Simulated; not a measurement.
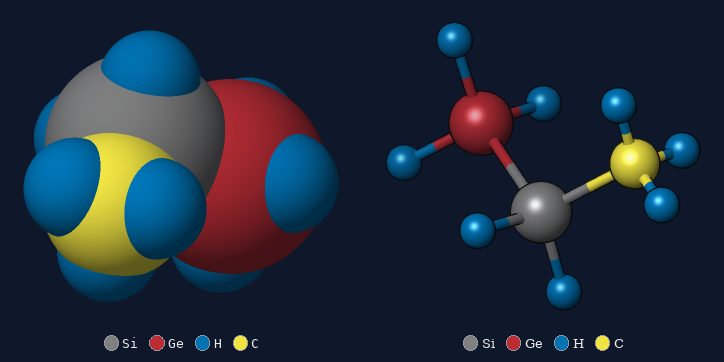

Two views of one molecule.

**What is the molecular formula?**

CH8GeSi, 11 atoms: 1 carbon, 8 hydrogen, 1 germanium and 1 silicon.

**How many atoms are distinct by symmetry?**

8: 1 Si, 1 Ge, 2 H, 1 H, 2 H, 1 C, 2 H, 1 H.

**Give the symmetry (Schoenflies symbol).**

Cs.

**How many bonds of each kind are drawn?**

3 Ge–H, 3 C–H, 2 Si–H, 1 Ge–Si, 1 C–Si. Sticks follow a distance rule.

The parts below concern this one geometry. Atoms keep their numbers from picture to picture. The computed structure is the end point of a PBE0-D4/def2-TZVP optimisation.

Shape

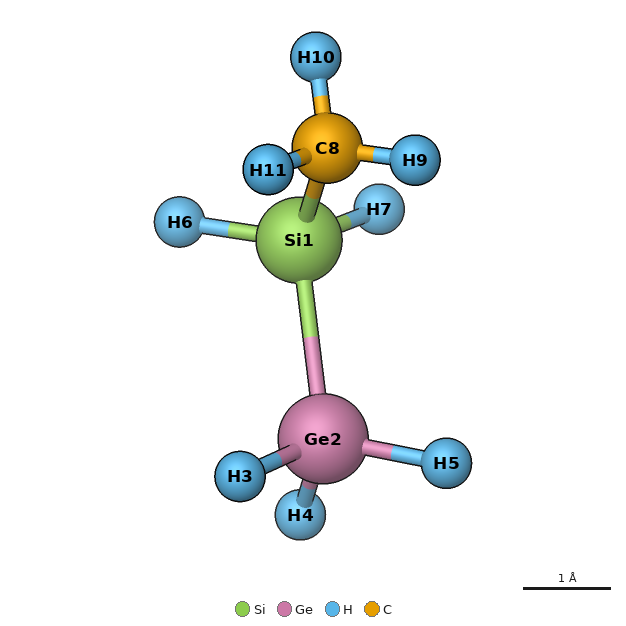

Atoms carry their numbers in the input.

What are the angles Ge2–Si1–H6, Ge2–Si1–C8, H6–Si1–C8, Si1–Ge2–H4, Si1–Ge2–H3, Si1–C8–H10, Si1–C8–H9?

```tsv
angle	degrees
Ge2–Si1–H6	108.6
Ge2–Si1–C8	111.3
H6–Si1–C8	110.3
Si1–Ge2–H4	111.6
Si1–Ge2–H3	110.9
Si1–C8–H10	110.6
Si1–C8–H9	110.8
```

Dipole moment

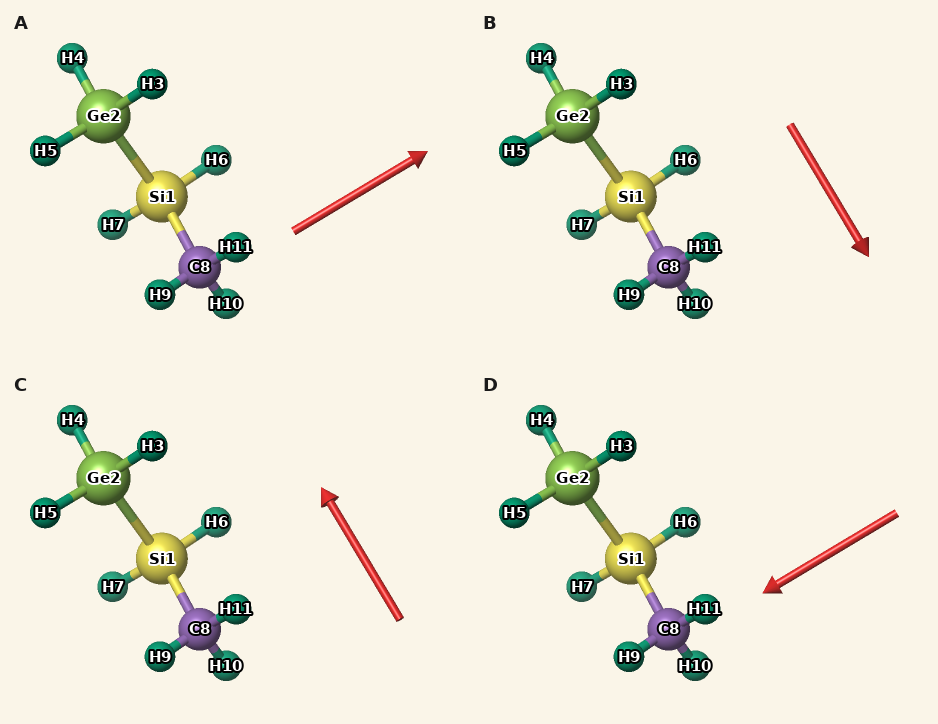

The same molecule four times, each with an arrow. Method: RKS PBE0-D4/def2-TZVP.

**Which arrow points along the dipole moment, from the negative to the positive end?**

B. The dipole moment is 1.03 D; it points from the side of H4 to the side of H10 (the outermost atoms at the two ends).

Vibrations

Harmonic vibrations computed with RKS PBE0-D4/def2-TZVP at a stationary point of the same level.

**List the wavenumbers.**

27 modes: 88, 134, 160, 348, 348, 445, 493, 646, 682, 722, 790, 882, 883, 890, 891, 939, 1276, 1452, 1452, 2134, 2139, 2146, 2204, 2209, 3053, 3138, 3141 cm⁻¹.

Charges

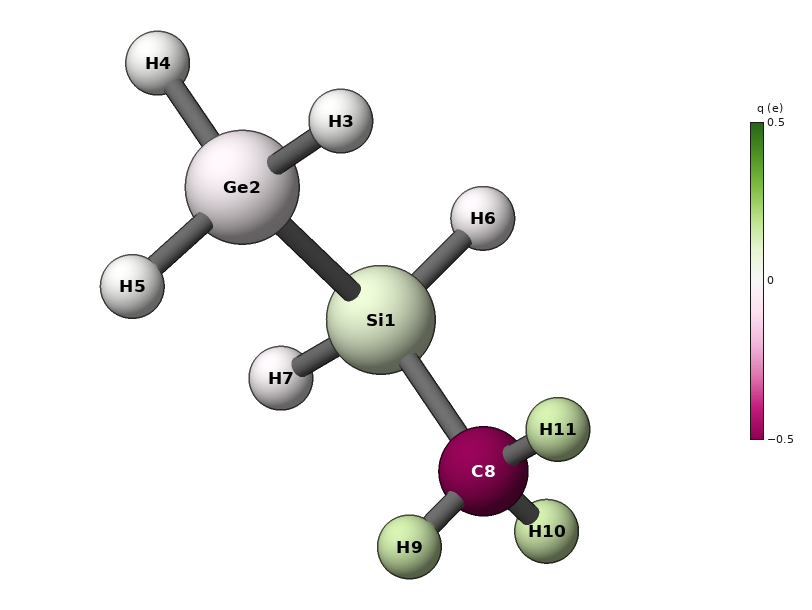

Atoms are coloured by their Mulliken charges. Properties computed with RKS PBE0-D4/def2-TZVP.

Give the Mulliken charges atom by atom.

| atom | value (e) |
| --- | --- |
| Si1 | 0.09 |
| Ge2 | −0.03 |
| H3 | 0.01 |
| H4 | 0.01 |
| H5 | 0.01 |
| H6 | −0.02 |
| H7 | −0.02 |
| C8 | −0.49 |
| H9 | 0.15 |
| H10 | 0.15 |
| H11 | 0.15 |

Mulliken values depend strongly on the basis set and can even reverse the polarity of a bond.

Wall time of the runs with 11 atoms in the input: PBE0-D4/def2-TZVP, 50 s; PBE0-D4/def2-TZVP vibrational analysis, 99 s. They ran on 4 threads of Arm Neoverse V2. Launch command: `dft run in.yaml --threads 4 --pin off --events-out ev --progress --plain --max-ram 9574MiB`. Each time covers all that its run computed. The hosts were shared, so the times are rough. The program was a development build.
